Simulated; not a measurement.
# Si$_{2}$H$_{5}$O (charge +1): geometry relaxation (part 1 of 2)

- system: Si$_{2}$H$_{5}$O, charge +1
- method: HF/STO-3G, UHF

The geometry was optimised with HF/STO-3G. Figures and captions count atoms from 1; the log counts them from 0 in places.

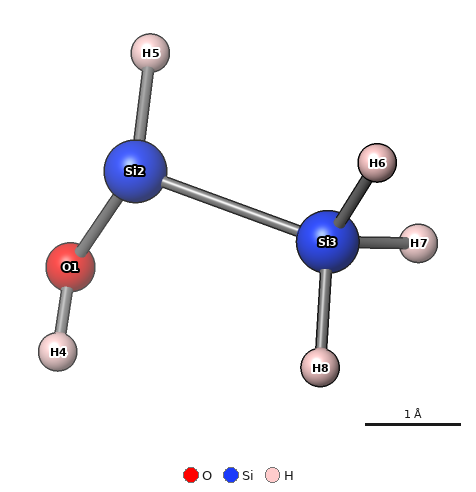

Fig. 1: The structure as given in the input (ball-and-stick view, seen at a tilt; atoms are numbered from 1 in the order of the input).

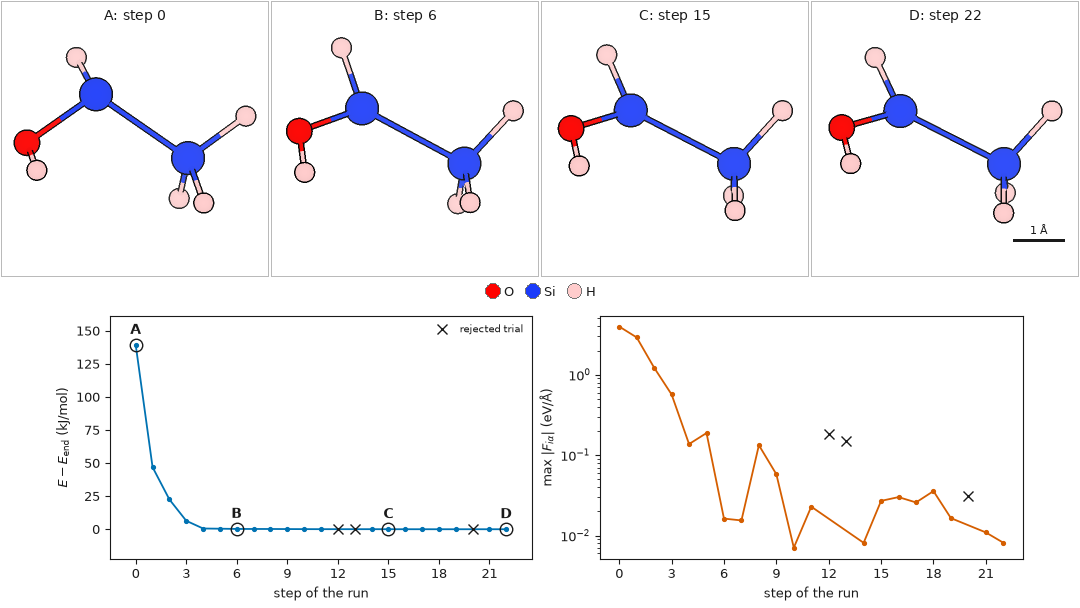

Fig. 2: Frames of the relaxation (ball-and-stick view, seen at a tilt) above the curves, on which the letters mark them (the first geometry is step 0 here and step 1 in the log).

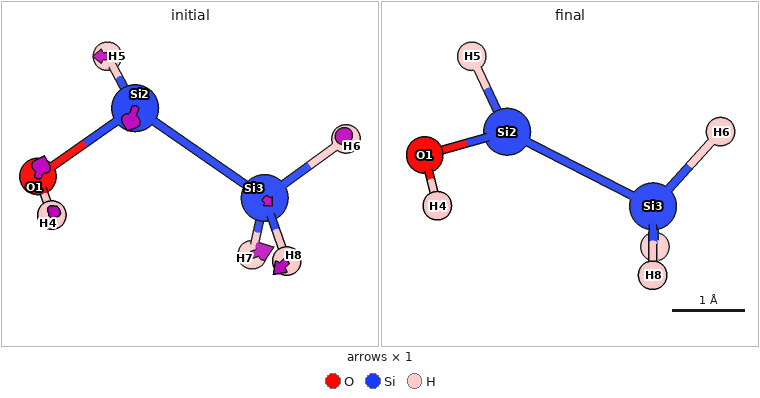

Fig. 3: Before (left) and after (right) the relaxation, at one scale (ball-and-stick view, seen at a tilt). The pink arrows give the displacements, at true length. Over 22 geometry steps the energy falls by 139.3 kJ/mol. Largest force component: 4 eV/Å at the start, 0.0081 eV/Å at the end. The line search rejected the trial steps at points 12, 13, 20 (counted from 0) and went back. The largest move after the best rigid fit is that of Si2, 0.54 Å. Largest moves by element: Si 0.54 Å, O 0.45 Å, H 0.39 Å. Among the contacts that change: O1–Si2 1.696 → 1.599 Å, Si2–Si3 2.258 → 2.299 Å, O1–H4 0.987 → 0.983 Å. Among the angles that change: Si3–Si2–H5 109.3° → 127.5°, O1–Si2–Si3 111.8° → 125.9°, Si2–O1–H4 108.0° → 117.3°. (Atoms are counted from 1 in the order of the input.)

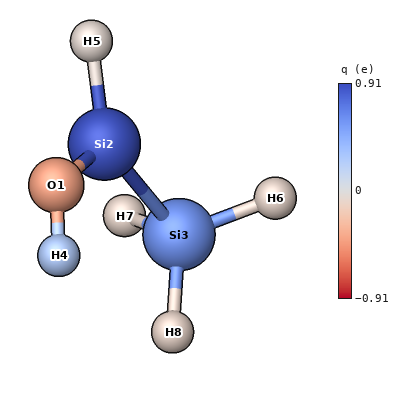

Fig. 4: Mulliken charges, as the colour of each atom (ball-and-stick view, seen at a tilt; atoms are numbered from 1 in the order of the input; Mulliken charges depend strongly on the basis). By element: O −0.40, Si +0.58 to +0.87 and H −0.09 to +0.26 e.

These pictures come from the run below.

Input file
```yaml
crystal:
  periodic: [false, false, false]
  atoms:
    - {symbol: O, position_ang: [-0.903680, 0.855640, -1.738070]}
    - {symbol: Si, position_ang: [0.099915, 1.129592, -0.399148]}
    - {symbol: Si, position_ang: [0.300405, -0.712744, 0.890478]}
    - {symbol: H, position_ang: [-1.805462, 0.635257, -1.402944]}
    - {symbol: H, position_ang: [1.365295, 1.428842, -0.996448]}
    - {symbol: H, position_ang: [1.096503, -0.434045, 2.037433]}
    - {symbol: H, position_ang: [0.909000, -1.799910, 0.198823]}
    - {symbol: H, position_ang: [-0.969877, -1.159633, 1.353975]}
basis:
  gaussian:
    orbitals: STO-3G
total_charge: 1
magnetization:
  spin_polarized: true
  initial_magnetization: 0
hamiltonian:
  xc: hf
relax: {}
```

Command:
```bash
dft run run.yaml --threads 1 --pin off --max-ram 3480MiB --events-out events.jsonl --progress --plain --runs-dir runs
```

Output
```
The last accepted step is kept in runs//last_step.txt (removed where the run ends without a failure and the disk answers)
Functional definition: HF
  name "HF"
  exchange = exact_x
  correlation = 0
367 factors; integrals over basis functions are off by at most 1.0e-5 eV
mean field evaluation 1: about -17621.6936 eV, gradient 2.3e1 eV
mean field evaluation 2: about -17621.7279 eV, gradient 2.3e1 eV
mean field evaluation 4: about -17625.9551 eV, gradient 1.5e0 eV
mean field evaluation 8: about -17625.9940 eV, gradient 2.6e-4 eV
mean field evaluation 16: about -17625.9064 eV, gradient 7.5e-1 eV
mean field evaluation 32: about -17625.9365 eV, gradient 1.5e-1 eV
mean field -17625.99193069 eV, -647.7432561263 hartree, gradient 2.4e-5 eV, S^2 0.000000; 0 other end points of the search recorded, 0 dependent functions left out
the calculation of the forces begins
reference -17625.99193069 eV, -647.7432561263 hartree; 20, 20 occupied and 8, 8 virtual orbitals, 367 factors
relax step   1: F+E_penalty+E_count = -17625.99193069 eV  Δ(F+E_penalty+E_count) = +0.000e0 eV  max|allowed force component| = 3.970e0 eV/Å  Δτ_max = 0.0000 Å  (83 SCF iters, accepted)
these checks for a lower state are left out or cut short: starts, cluster_reference, orbital_swaps, neighbouring_geometries, increment
367 factors; integrals over basis functions are off by at most 2.0e-5 eV
mean field -17626.94945705 eV, -647.7784445712 hartree, gradient 1.9e-5 eV, S^2 0.000000; 0 other end points of the search recorded, 0 dependent functions left out
[... from here on the field's lines of each further geometry are left out, up to the last ...]
relax step   2: F+E_penalty+E_count = -17626.94945705 eV  Δ(F+E_penalty+E_count) = -9.575e-1 eV  max|allowed force component| = 2.909e0 eV/Å  Δτ_max = 0.1948 Å  (31 SCF iters, accepted)
relax step   3: F+E_penalty+E_count = -17627.20250489 eV  Δ(F+E_penalty+E_count) = -2.530e-1 eV  max|allowed force component| = 1.222e0 eV/Å  Δτ_max = 0.1997 Å  (31 SCF iters, accepted)
relax step   4: F+E_penalty+E_count = -17627.36954610 eV  Δ(F+E_penalty+E_count) = -1.670e-1 eV  max|allowed force component| = 5.681e-1 eV/Å  Δτ_max = 0.1998 Å  (33 SCF iters, accepted)
relax step   5: F+E_penalty+E_count = -17627.42992408 eV  Δ(F+E_penalty+E_count) = -6.038e-2 eV  max|allowed force component| = 1.373e-1 eV/Å  Δτ_max = 0.1997 Å  (33 SCF iters, accepted)
relax step   6: F+E_penalty+E_count = -17627.43154822 eV  Δ(F+E_penalty+E_count) = -1.624e-3 eV  max|allowed force component| = 1.883e-1 eV/Å  Δτ_max = 0.0527 Å  (27 SCF iters, accepted)
relax step   7: F+E_penalty+E_count = -17627.43330724 eV  Δ(F+E_penalty+E_count) = -1.759e-3 eV  max|allowed force component| = 1.625e-2 eV/Å  Δτ_max = 0.0375 Å  (27 SCF iters, accepted)
relax step   8: F+E_penalty+E_count = -17627.43365761 eV  Δ(F+E_penalty+E_count) = -3.504e-4 eV  max|allowed force component| = 1.543e-2 eV/Å  Δτ_max = 0.0246 Å  (27 SCF iters, accepted)
relax step   9: F+E_penalty+E_count = -17627.43374377 eV  Δ(F+E_penalty+E_count) = -8.617e-5 eV  max|allowed force component| = 1.329e-1 eV/Å  Δτ_max = 0.0975 Å  (33 SCF iters, accepted)
relax step  10: F+E_penalty+E_count = -17627.43438688 eV  Δ(F+E_penalty+E_count) = -6.431e-4 eV  max|allowed force component| = 5.793e-2 eV/Å  Δτ_max = 0.0201 Å  (27 SCF iters, accepted)
relax step  11: F+E_penalty+E_count = -17627.43477403 eV  Δ(F+E_penalty+E_count) = -3.871e-4 eV  max|allowed force component| = 7.074e-3 eV/Å  Δτ_max = 0.0191 Å  (27 SCF iters, accepted)
relax step  12: F+E_penalty+E_count = -17627.43512807 eV  Δ(F+E_penalty+E_count) = -3.540e-4 eV  max|allowed force component| = 2.288e-2 eV/Å  Δτ_max = 0.0461 Å  (27 SCF iters, accepted)
relax step  13: F+E_penalty+E_count = -17627.43261974 eV  Δ(F+E_penalty+E_count) = +2.508e-3 eV  max|allowed force component| = 1.837e-1 eV/Å  Δτ_max = 0.1357 Å  (32 SCF iters, rejected (line search))
relax step  14: F+E_penalty+E_count = -17627.43307158 eV  Δ(F+E_penalty+E_count) = +2.056e-3 eV  max|allowed force component| = 1.500e-1 eV/Å  Δτ_max = 0.0183 Å  (28 SCF iters, rejected (line search))
relax step  15: F+E_penalty+E_count = -17627.43521889 eV  Δ(F+E_penalty+E_count) = -9.083e-5 eV  max|allowed force component| = 8.125e-3 eV/Å  Δτ_max = 0.0092 Å  (27 SCF iters, accepted)
relax step  16: F+E_penalty+E_count = -17627.43548920 eV  Δ(F+E_penalty+E_count) = -2.703e-4 eV  max|allowed force component| = 2.700e-2 eV/Å  Δτ_max = 0.0590 Å  (24 SCF iters, accepted)
relax step  17: F+E_penalty+E_count = -17627.43553790 eV  Δ(F+E_penalty+E_count) = -4.869e-5 eV  max|allowed force component| = 3.009e-2 eV/Å  Δτ_max = 0.0162 Å  (28 SCF iters, accepted)
relax step  18: F+E_penalty+E_count = -17627.43560260 eV  Δ(F+E_penalty+E_count) = -6.471e-5 eV  max|allowed force component| = 2.582e-2 eV/Å  Δτ_max = 0.0136 Å  (28 SCF iters, accepted)
relax step  19: F+E_penalty+E_count = -17627.43566074 eV  Δ(F+E_penalty+E_count) = -5.814e-5 eV  max|allowed force component| = 3.571e-2 eV/Å  Δτ_max = 0.0169 Å  (27 SCF iters, accepted)
relax step  20: F+E_penalty+E_count = -17627.43567533 eV  Δ(F+E_penalty+E_count) = -1.459e-5 eV  max|allowed force component| = 1.647e-2 eV/Å  Δτ_max = 0.0214 Å  (27 SCF iters, accepted)
relax step  21: F+E_penalty+E_count = -17627.43561522 eV  Δ(F+E_penalty+E_count) = +6.011e-5 eV  max|allowed force component| = 3.072e-2 eV/Å  Δτ_max = 0.0225 Å  (27 SCF iters, rejected (line search))
relax step  22: F+E_penalty+E_count = -17627.43569362 eV  Δ(F+E_penalty+E_count) = -1.829e-5 eV  max|allowed force component| = 1.094e-2 eV/Å  Δτ_max = 0.0110 Å  (28 SCF iters, accepted)
the calculation of the forces begins
reference -17627.43569956 eV, -647.7963136537 hartree; 20, 20 occupied and 8, 8 virtual orbitals, 367 factors
relax step  23: F+E_penalty+E_count = -17627.43569956 eV  Δ(F+E_penalty+E_count) = -5.941e-6 eV  max|allowed force component| = 8.150e-3 eV/Å  Δτ_max = 0.0019 Å  (28 SCF iters, accepted)
367 factors; integrals over basis functions are off by at most 1.7e-5 eV
mean field evaluation 224: about -17624.2305 eV, gradient 2.1e1 eV
mean field -17627.43569956 eV, -647.7963136537 hartree, gradient 1.3e-5 eV, S^2 0.000000; 1 other end points of the search recorded, 0 dependent functions left out
the calculation of the forces begins
reference -17627.43569956 eV, -647.7963136537 hartree; 20, 20 occupied and 8, 8 virtual orbitals, 367 factors
Total energy: -17627.43569956 eV, -647.7963136537 hartree
Atom 0 at    -1.019765     1.219317    -1.485053 Å, force     0.008150    -0.004214     0.004223 eV/Å
Atom 1 at     0.279301     0.720510    -0.696635 Å, force    -0.007720     0.004711    -0.003221 eV/Å
Atom 2 at     0.323626    -0.878767     0.954011 Å, force     0.001070    -0.002112     0.000362 eV/Å
Atom 3 at    -1.878667     0.806641    -1.245489 Å, force    -0.000682     0.000645     0.000039 eV/Å
Atom 4 at     1.386406     1.463888    -1.222826 Å, force    -0.000115    -0.000608     0.000101 eV/Å
Atom 5 at     0.839166    -0.198845     2.092682 Å, force    -0.000134     0.001256    -0.000811 eV/Å
Atom 6 at     1.188287    -1.888099     0.445826 Å, force    -0.000146    -0.000015    -0.000238 eV/Å
Atom 7 at    -1.026255    -1.301646     1.101582 Å, force    -0.000422     0.000337    -0.000454 eV/Å
Dipole moment:     0.012073    -0.037787     0.040948 e Å
```

Trajectory as extended XYZ (Å, eV, eV/Å), 23 frames, from step=1 to step=23
```
8
Properties=species:S:1:pos:R:3:forces:R:3 step=1 energy=-17625.99193
O    -0.9037    0.8556   -1.7381    1.1237   1.5757   2.7426
Si    0.0999    1.1296   -0.3991   -0.1795  -2.6058  -3.9697
Si    0.3004   -0.7127    0.8905   -0.5105  -1.2632   2.8621
H    -1.8055    0.6353   -1.4029   -0.4139  -0.3002  -0.4102
H     1.3653    1.4288   -0.9964   -0.0059   1.2550   0.1372
H     1.0965   -0.4340    2.0374    0.0723   0.4326  -0.1703
H     0.9090   -1.7999    0.1988    0.1110   0.5648  -0.9200
H    -0.9699   -1.1596    1.3540   -0.1972   0.3411  -0.2716
8
Properties=species:S:1:pos:R:3:forces:R:3 step=2 energy=-17626.94946
O    -0.9378    0.9493   -1.7391    0.7890   0.3605   2.5450
Si    0.1646    0.9620   -0.4745   -0.4247  -0.9227  -2.9090
Si    0.2863   -0.7768    0.9955    0.1912  -0.5817   0.1249
H    -1.8157    0.6119   -1.4092    0.3019   0.0614  -0.5063
H     1.3837    1.5196   -1.0178   -0.4401   0.4190   0.3131
H     1.1187   -0.4043    2.0738    0.1234   0.2266   0.2330
H     0.9134   -1.7600    0.1500   -0.1919   0.4036   0.1103
H    -1.0211   -1.1586    1.3654   -0.3489   0.0334   0.0890
8
Properties=species:S:1:pos:R:3:forces:R:3 step=3 energy=-17627.20251
O    -0.9627    1.0154   -1.6663    1.1000   0.1507   0.7061
Si    0.2521    0.8267   -0.5926   -1.2220   0.1360  -0.2051
Si    0.2806   -0.7953    1.0385    0.1740   0.1079  -0.6245
H    -1.7961    0.5469   -1.4426   -0.0935  -0.1138   0.0357
H     1.3751    1.5969   -1.0282   -0.0071   0.1456  -0.1485
H     1.1130   -0.4414    2.1351    0.1252   0.1789  -0.1323
H     0.8741   -1.6678    0.0806    0.0340  -0.6441   0.5392
H    -1.0441   -1.1383    1.4195   -0.1106   0.0387  -0.1706
8
Properties=species:S:1:pos:R:3:forces:R:3 step=4 energy=-17627.36955
O    -0.9603    1.0864   -1.6327    0.5681  -0.0188   0.4634
Si    0.2457    0.8017   -0.5991   -0.3275   0.4273  -0.4603
Si    0.2944   -0.8272    1.0109    0.2504  -0.3041  -0.1790
H    -1.7777    0.5796   -1.4567   -0.4312  -0.1574  -0.0698
H     1.3146    1.6464   -1.0440    0.0849  -0.0062   0.1333
H     1.1133   -0.3831    2.0896   -0.0333   0.0998  -0.1394
H     0.9071   -1.8284    0.1949   -0.0818  -0.1156   0.3405
H    -1.0449   -1.1322    1.3812   -0.0295   0.0750  -0.0888
```

The run behind this (8 atoms in its input) took 8.7 s on one thread of Arm Neoverse V2. The host was shared with other jobs. The program was a development build.
